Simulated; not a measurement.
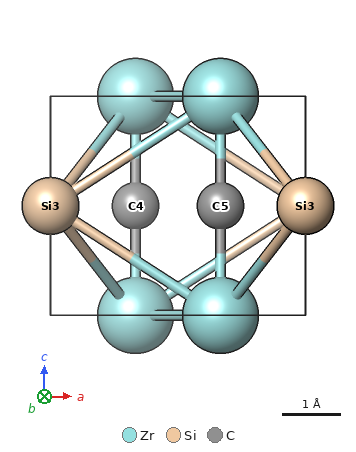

This is the input geometry for a relaxation of solid Zr2SiC2 (a generated structure, set up in P6/mmm) (coarse preliminary run). The picture is a ball-and-stick view of the cell of the calculation, seen along the b axis.

These are results of an electronic-structure code, DFT PBE, scalar-relativistic, plane waves, PAW, not measurements.

Input
```yaml
crystal:
  lattice:
    - [5.1322316, 0.0, 0.0]
    - [-2.5661158, 4.44464294, 0.0]
    - [0.0, 0.0, 3.81939991]
  atoms:
    - { symbol: Zr, position: [0.33333333, 0.66666667, 0.0] }
    - { symbol: Zr, position: [0.66666667, 0.33333333, 0.0] }
    - { symbol: Si, position: [0.0, 0.0, 0.5] }
    - { symbol: C, position: [0.33333333, 0.66666667, 0.5] }
    - { symbol: C, position: [0.66666667, 0.33333333, 0.5] }
basis:
  ecutwfc: 420
kpoints:
  mp_grid: { grid: [6, 6, 4] }
hamiltonian:
  xc: pbe
scf:
  occupations: { method: gaussian, width: 0.1 }
  lower_state_search: "off"
output:
  forces: true
  stress: true
  eigenvalues: true
relax:
  adjacent_minimum: "off"
  f_tol: 0.04
  max_steps: 70
  cell: { stress_tol: 0.4 }
```

Command:
```bash
dft run input.yaml --threads 1 --pin off --max-ram 2560MiB --backend cpu --events-out ev --progress --plain --runs-dir out
```

Where does the relaxation end?

Answer. No atom moves by more than 0.005 Å relative to the cell. Cell: a = b 5.132 → 4.664 Å (−9.1 %), c 3.819 → 4.434 Å (+16.1 %). Volume −4.1 %. Among the contacts that change: Zr1–C4 1.910 → 2.217 Å, Zr1–Zr2 2.963 → 2.693 Å, Zr1–Si3 3.525 → 3.488 Å. The space group stays P6/mmm (No. 191). After 7 accepted moves (9 points after the start) the energy has fallen by 445 meV per atom. All forces vanish by symmetry, so only the cell relaxes. The pressure goes from 20.83 to 0.00 GPa. The SCF was repeated twice at an unchanged geometry on a basis and grid sized afresh for the cell, which shifted the energy by 6.6 meV per atom at most. Cost: 26 s on 1 thread of Arm Neoverse V2, with other jobs on the host, peak memory 0.36 GiB.

History of the run:

```tsv
step	E − E(0), meV/atom	pressure, GPa	volume, Å³/atom	note
0	0.00	20.83	17.425	
1	-231.76	9.50	18.555	
2	-347.85	1.57	18.897	
3	-414.44	-0.11	17.744	
4	-433.87	-1.24	16.483	
5	-438.14	-0.51	16.705	
6	-438.48	-0.03	16.720	
7	-445.09	0.24	16.720	same geometry, new basis
8	-445.18	0.00	16.706	
9	-445.17	0.00	16.706	same geometry, new basis
```

Final geometry:

```
CELL_PARAMETERS angstrom
4.66384 0.00000 0.00000
-2.33192 4.03900 0.00000
0.00000 0.00000 4.43428
ATOMIC_POSITIONS crystal
Zr 0.33333 0.66667 0.00000
Zr 0.66667 0.33333 0.00000
Si 0.00000 0.00000 0.50000
C 0.33333 0.66667 0.50000
C 0.66667 0.33333 0.50000
```

After the run, drawn alike:

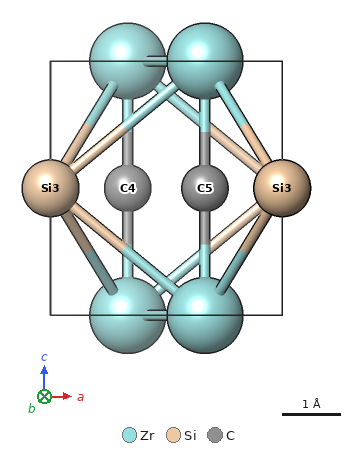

Limits of the set-up: the k-point mesh may be coarse for a cell with partly filled bands.
